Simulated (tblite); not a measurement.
Run report: C2H13N3OSi3, geometry relaxation (part 1 of 2)

C2H13N3OSi3, computed with GFN2-xTB geometry optimisation, gas phase (tblite 0.8.0).

It belongs to a series of runs on one base structure; here: CH2 inserted into a Si-N bond.

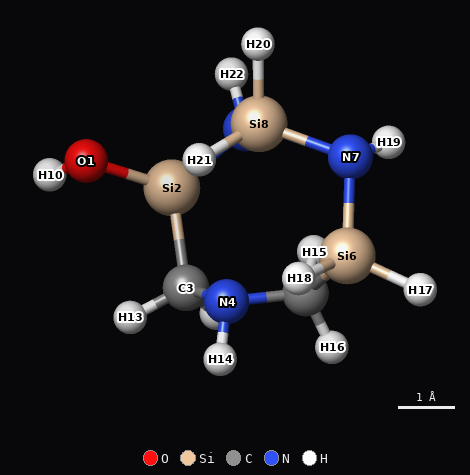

*The structure as given in the input (ball-and-stick view, seen at a tilt; atoms are numbered from 1 in the order of the input).*

## Key numbers

```csv
quantity,value
outcome,converged
total energy,−790.8350 eV
hardware,"1 CPU thread, shared host"
wall time,4.2 s
peak memory,0.18 GiB
```

## Input
```
{"job": {"kind": "relax", "xc": "GFN2-xTB", "basis": "xTB"}, "charge": 0, "multiplicity": 1}
O     -2.184600     2.012000     0.974600
Si    -1.597600     1.083600    -0.351400
C     -1.722800    -0.712700     0.100200
N     -0.541800    -1.279200     0.645500
C      0.366500    -1.597800    -0.437800
Si     2.084700    -1.343900     0.257100
N      2.574400     0.311000    -0.186800
Si     1.292000     1.458800     0.337000
N      0.011600     1.585900    -0.890100
H     -3.184900     2.056700     0.828200
H     -2.534000     1.306400    -1.465900
H     -2.001200    -1.261600    -0.838600
H     -2.573600    -0.873800     0.832300
H     -0.815900    -2.224000     1.045200
H      0.202400    -0.895100    -1.286400
H      0.241800    -2.651900    -0.777400
H      2.980300    -2.373700    -0.255800
H      2.012500    -1.508000     1.724100
H      2.703600     0.375000    -1.214000
H      1.958300     2.774500     0.428500
H      0.780700     1.165100     1.679200
H     -0.062900     2.612100    -1.148200
```

The first line tells a small driver script what to run in tblite; the rest is the geometry in Å.

Launched with:
```bash
OMP_NUM_THREADS=1 python <driver script> task.json out
```

## Log
```
step      E/eV     max force
  0    -789.39337    2.695
  1    -789.77889    1.215
  2    -789.89537    1.041
  3    -789.99166    1.088
  4    -790.07857    0.838
  5    -790.15525    0.496
  6    -790.21839    0.618
  7    -790.27632    0.684
  8    -790.30720    0.507
  9    -790.32760    0.306
 10    -790.34310    0.267
 11    -790.35677    0.323
 12    -790.36920    0.266
 13    -790.38076    0.302
 14    -790.39300    0.334
 15    -790.40572    0.245
 16    -790.41722    0.279
 17    -790.42534    0.205
 18    -790.43228    0.207
 19    -790.44007    0.246
 20    -790.44971    0.252
 21    -790.45797    0.186
 22    -790.46466    0.158
 23    -790.47030    0.176
 24    -790.47653    0.161
 25    -790.48393    0.207
 26    -790.49188    0.209
 27    -790.49735    0.182
 28    -790.50145    0.163
 29    -790.50431    0.131
 30    -790.50818    0.121
 31    -790.51056    0.131
 32    -790.51386    0.167
 33    -790.51625    0.136
 34    -790.51880    0.107
 35    -790.52142    0.117
 36    -790.52447    0.123
 37    -790.52712    0.127
 38    -790.52923    0.106
 39    -790.53099    0.120
 40    -790.53321    0.115
 41    -790.53611    0.124
 42    -790.53865    0.129
 43    -790.54142    0.168
 44    -790.54415    0.132
 45    -790.54663    0.359
 46    -790.55070    0.207
 47    -790.55456    0.153
 48    -790.55986    0.154
 49    -790.56163    0.148
 50    -790.56490    0.149
 51    -790.56755    0.136
 52    -790.57166    0.124
 53    -790.57527    0.099
 54    -790.57790    0.115
 55    -790.58140    0.140
 56    -790.58630    0.139
 57    -790.59047    0.261
 58    -790.59154    0.365
 59    -790.59550    0.086
 60    -790.59698    0.099
 61    -790.59946    0.123
 62    -790.60235    0.122
 63    -790.60468    0.081
 64    -790.60609    0.081
 65    -790.60734    0.083
 66    -790.60873    0.081
 67    -790.61044    0.087
 68    -790.61229    0.102
 69    -790.61405    0.088
 70    -790.61551    0.077
 71    -790.61684    0.121
 72    -790.61822    0.105
 73    -790.62023    0.101
 74    -790.62236    0.096
 75    -790.62426    0.105
 76    -790.62562    0.103
 77    -790.62682    0.080
 78    -790.62815    0.144
 79    -790.63000    0.101
 80    -790.63205    0.113
 81    -790.63367    0.083
 82    -790.63494    0.122
 83    -790.63624    0.089
 84    -790.63715    0.114
 85    -790.63796    0.085
 86    -790.63848    0.079
 87    -790.63934    0.091
 88    -790.64034    0.109
 89    -790.64188    0.154
 90    -790.64346    0.134
 91    -790.64499    0.193
 92    -790.64677    0.098
 93    -790.64808    0.362
 94    -790.65099    0.140
 95    -790.65452    0.142
 96    -790.65748    0.160
 97    -790.65998    0.158
 98    -790.65457    0.745
 99    -790.66345    0.116
100    -790.66503    0.098
101    -790.66802    0.345
102    -790.67058    0.134
103    -790.67248    0.130
104    -790.67625    0.085
105    -790.67753    0.095
106    -790.67992    0.202
107    -790.68269    0.217
108    -790.68565    0.171
109    -790.68740    0.131
110    -790.68891    0.107
111    -790.69031    0.129
112    -790.69095    0.279
113    -790.69251    0.072
114    -790.69325    0.056
115    -790.69415    0.049
116    -790.69482    0.068
117    -790.69579    0.074
118    -790.69664    0.060
119    -790.69739    0.042
120    -790.69798    0.046
121    -790.69842    0.107
122    -790.69885    0.065
123    -790.69936    0.073
124    -790.69993    0.054
125    -790.70036    0.049
126    -790.70085    0.055
127    -790.70144    0.050
128    -790.70223    0.061
129    -790.70294    0.069
130    -790.70321    0.213
131    -790.70403    0.065
132    -790.70464    0.072
133    -790.70554    0.119
134    -790.70642    0.126
135    -790.70758    0.092
136    -790.70879    0.074
137    -790.71037    0.071
138    -790.71223    0.164
139    -790.71471    0.230
140    -790.71549    0.453
141    -790.72201    0.388
142    -790.72881    0.183
143    -790.72162    1.086
144    -790.73974    0.322
145    -790.74493    0.213
146    -790.75338    0.380
147    -790.75965    0.231
148    -790.76528    0.155
149    -790.76889    0.159
150    -790.77101    0.183
151    -790.77407    0.158
152    -790.77809    0.240
153    -790.78271    0.138
154    -790.78497    0.086
155    -790.78620    0.111
156    -790.78713    0.112
157    -790.78813    0.104
158    -790.78911    0.085
159    -790.79031    0.098
160    -790.79135    0.081
161    -790.79251    0.082
162    -790.79378    0.087
163    -790.79514    0.096
164    -790.79649    0.104
165    -790.79785    0.107
166    -790.79914    0.104
167    -790.80025    0.096
168    -790.80112    0.095
169    -790.80194    0.101
170    -790.80288    0.111
171    -790.80415    0.125
172    -790.80603    0.131
173    -790.80871    0.126
174    -790.81192    0.138
175    -790.81529    0.130
176    -790.81819    0.214
177    -790.81706    0.493
178    -790.82234    0.102
179    -790.82421    0.139
180    -790.82735    0.182
181    -790.82873    0.129
182    -790.83008    0.117
183    -790.83089    0.077
184    -790.83150    0.101
185    -790.83203    0.054
186    -790.83254    0.053
187    -790.83283    0.054
188    -790.83330    0.056
189    -790.83360    0.047
190    -790.83381    0.031
191    -790.83394    0.024
192    -790.83405    0.018
193    -790.83415    0.020
194    -790.83423    0.024
195    -790.83432    0.022
196    -790.83443    0.023
197    -790.83454    0.023
198    -790.83465    0.029
199    -790.83473    0.025
200    -790.83480    0.017
201    -790.83486    0.015
202    -790.83491    0.015
203    -790.83495    0.016
204    -790.83497    0.013
205    -790.83500    0.011
206    -790.83502    0.009
```

## Trajectory as extended XYZ (Å, eV, eV/Å), 10 of the 207 frames kept, from step=0 to step=206
```
22
Properties=species:S:1:pos:R:3:forces:R:3 step=0 energy=-789.39337
O    -2.1846    2.0120    0.9746   -1.6530  -0.7880  -1.9770
Si   -1.5976    1.0836   -0.3514    0.1490   1.8510   0.6010
C    -1.7228   -0.7127    0.1002   -1.9920  -0.8010  -0.0020
N    -0.5418   -1.2792    0.6455   -0.1730  -1.9260   0.7640
C     0.3665   -1.5978   -0.4378    0.4590  -0.5490  -0.8090
Si    2.0847   -1.3439    0.2571    0.8390   0.6410   0.3800
N     2.5744    0.3110   -0.1868   -1.3600  -0.2700  -0.2260
Si    1.2920    1.4588    0.3370    0.8120   0.0280  -0.1610
N     0.0116    1.5859   -0.8901   -0.7990   1.6040   0.7120
H    -3.1849    2.0567    0.8282    2.0540   0.1430   0.7610
H    -2.5340    1.3064   -1.4659    0.1240   0.1230  -0.0940
H    -2.0012   -1.2616   -0.8386   -0.2330   0.0710   0.4580
H    -2.5736   -0.8738    0.8323    0.6950   0.2590  -0.7160
H    -0.8159   -2.2240    1.0452    0.5310   1.3680  -0.1140
H     0.2024   -0.8951   -1.2864    0.0070  -0.6790   0.4550
H     0.2418   -2.6519   -0.7774   -0.2600   0.6160  -0.2380
H     2.9803   -2.3737   -0.2558    0.3170   0.0690  -0.2150
H     2.0125   -1.5080    1.7241    0.1040   0.1810  -0.2800
H     2.7036    0.3750   -1.2140    0.0820   0.0290   0.9830
H     1.9583    2.7745    0.4285   -0.0100  -0.1470  -0.2060
H     0.7807    1.1651    1.6792    0.1510  -0.1300  -0.2310
H    -0.0629    2.6121   -1.1482    0.1560  -1.6920   0.1540
22
Properties=species:S:1:pos:R:3:forces:R:3 step=23 energy=-790.47030
O    -2.3187    2.0783    0.7703   -0.0920  -0.0750  -0.0950
Si   -1.6977    1.1201   -0.4054    0.0220   0.0780   0.1140
C    -1.8581   -0.7300    0.0546    0.0170  -0.0670  -0.0030
N    -0.6011   -1.2896    0.5368    0.0950   0.0660   0.1330
C     0.3366   -1.7275   -0.4940   -0.0350  -0.0720   0.0210
Si    2.0852   -1.3922    0.2166   -0.0740   0.0780  -0.0830
N     2.4050    0.2830   -0.0752    0.0530   0.0370   0.0420
Si    1.3238    1.5441    0.4246    0.0160  -0.0130  -0.0770
N    -0.0728    1.6552   -0.6080   -0.0480   0.1140  -0.0250
H    -3.2011    1.9732    1.1208    0.0980  -0.0460  -0.0470
H    -2.3847    1.3707   -1.6857   -0.0070   0.0080   0.0570
H    -2.2534   -1.3080   -0.7958   -0.0370  -0.0500   0.0030
H    -2.5927   -0.8294    0.8607    0.0340   0.0270  -0.0440
H    -0.7719   -2.0740    1.1570   -0.0270   0.0360   0.0370
H     0.1825   -1.1089   -1.3828    0.0540  -0.0210   0.0970
H     0.1385   -2.7660   -0.7909    0.0270  -0.0540  -0.0940
H     3.1808   -2.1164   -0.4466   -0.0970  -0.0490  -0.0120
H     2.0891   -1.6027    1.6714   -0.0120  -0.0450  -0.1370
H     2.9650    0.4950   -0.8864    0.0070  -0.0400   0.1080
H     2.0915    2.7782    0.2292   -0.0210   0.0590  -0.0070
H     0.9626    1.2563    1.7991   -0.0360   0.0140   0.0570
H    -0.0189    2.4100   -1.2712    0.0640   0.0160  -0.0450
22
Properties=species:S:1:pos:R:3:forces:R:3 step=46 energy=-790.55070
O    -2.4585    2.0441    0.6670   -0.0720   0.0270  -0.0090
Si   -1.6902    1.1420   -0.4575   -0.0140  -0.1000   0.1470
C    -1.8526   -0.6860    0.1005    0.0460  -0.1070   0.0690
N    -0.5706   -1.1961    0.5841   -0.0340  -0.1040  -0.1710
C     0.2816   -1.7130   -0.4847    0.0000  -0.0040  -0.0160
Si    2.0665   -1.4195    0.0989   -0.1050  -0.0390  -0.0570
N     2.3344    0.2822   -0.0258   -0.0970  -0.0990   0.0440
Si    1.3011    1.6080    0.4315    0.0380  -0.0360  -0.0390
N    -0.0909    1.7653   -0.5885   -0.0390  -0.0600   0.0350
H    -3.1808    1.6714    1.1686    0.0640   0.0820  -0.0270
H    -2.3029    1.3288   -1.7720   -0.1050   0.0370  -0.0960
H    -2.2656   -1.3271   -0.7011    0.0320   0.0460   0.1570
H    -2.5609   -0.7291    0.9363    0.0110  -0.0200  -0.0910
H    -0.7023   -1.9381    1.2691   -0.0330   0.1220  -0.0800
H     0.1124   -1.1148   -1.3860   -0.0400  -0.0370   0.1380
H     0.0297   -2.7567   -0.7470    0.0610   0.1530   0.0260
H     3.0431   -2.0884   -0.7707    0.0300   0.0120  -0.0160
H     2.2041   -1.8963    1.4802    0.0230  -0.0320   0.0420
H     3.2527    0.5278   -0.3408    0.1630   0.1270   0.0080
H     2.1426    2.7874    0.1814   -0.0500   0.0180   0.0130
H     0.8350    1.4664    1.8031    0.0200  -0.0350   0.0100
H     0.0617    2.2611   -1.4475    0.1010   0.0480  -0.0870
22
Properties=species:S:1:pos:R:3:forces:R:3 step=69 energy=-790.61405
O    -2.4998    2.1383    0.5115   -0.0210  -0.0570   0.0240
Si   -1.7372    1.1125   -0.5048   -0.0230  -0.0040  -0.0470
C    -1.8585   -0.6764    0.1695    0.0240   0.0280   0.0140
N    -0.5389   -1.1235    0.6025   -0.0020  -0.0040   0.0140
C     0.2851   -1.6220   -0.4873   -0.0190   0.0270  -0.0200
Si    2.1077   -1.4366    0.0053   -0.0090   0.0250   0.0190
N     2.3744    0.2705    0.0477   -0.0520  -0.0010   0.0200
Si    1.2337    1.5405    0.4205   -0.0040   0.0180   0.0650
N    -0.1028    1.6314   -0.6742    0.0150  -0.0190   0.0160
H    -3.0732    1.8128    1.2009    0.0320   0.0430  -0.0250
H    -2.3670    1.2451   -1.8210   -0.0230  -0.0010  -0.0230
H    -2.2932   -1.3743   -0.5656   -0.0260   0.0350   0.0490
H    -2.5240   -0.6816    1.0380    0.0180  -0.0460  -0.0040
H    -0.6215   -1.8485    1.3074    0.0180  -0.0250   0.0390
H     0.1115   -0.9741   -1.3469   -0.0170  -0.0140  -0.0360
H    -0.0049   -2.6396   -0.7954    0.0330   0.0130   0.0040
H     2.9876   -2.0232   -1.0159    0.0270   0.0130   0.0070
H     2.3634   -2.0773    1.3101   -0.0190  -0.0070  -0.0520
H     3.3348    0.5450    0.1710    0.0070  -0.0200  -0.0290
H     2.0070    2.7785    0.2247   -0.0040  -0.0430   0.0160
H     0.6966    1.3804    1.7667   -0.0070   0.0230   0.0160
H     0.1089    2.0416   -1.5657    0.0520   0.0150  -0.0700
```

Hardware used: one thread of Arm Neoverse N1. The machine was shared with other jobs.
